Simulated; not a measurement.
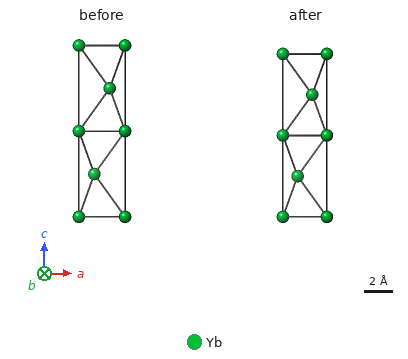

The structure of crystalline Yb (built on the dhcp type) (coarse preliminary run) before (left) and after (right) a relaxation, at one scale.

The picture is a ball-and-stick view of the cell of the calculation, seen along the b axis.

These are results of DFT PBE, scalar-relativistic, plane waves, PAW, not measurements. Settings: plane-wave cutoff 600 eV; k-point mesh 6 × 6 × 2; occupations gaussian; smearing width 0.05 eV; no spin polarisation; cell and atoms relaxed; force threshold 0.03 eV/Å; at most 60 steps.

Summarise the run.

After 3 accepted moves (4 points after the start) the energy has fallen by 43.2 meV per atom. All forces vanish by symmetry, so only the cell relaxes. Pressure: −2.15 GPa at the start and −0.04 GPa at the end. The SCF was repeated once at an unchanged geometry on a basis and grid sized afresh for the cell, which shifted the energy by less than 0.05 meV per atom at most. The atoms keep their places relative to the cell (all moves are under 0.005 Å). The volume changes by −13.7 %, with a = b 3.901 → 3.717 Å (−4.7 %), c 12.553 → 11.932 Å (−4.9 %). Near-neighbour distances that change, for instance: Yb–Yb 3.863 → 3.675 Å, Yb–Yb 3.901 → 3.717 Å. The space group stays P6_3/mmc (No. 194). The run took roughly 40 core-seconds on a shared host.

Limits of the set-up: 4f states are treated without a Hubbard U.
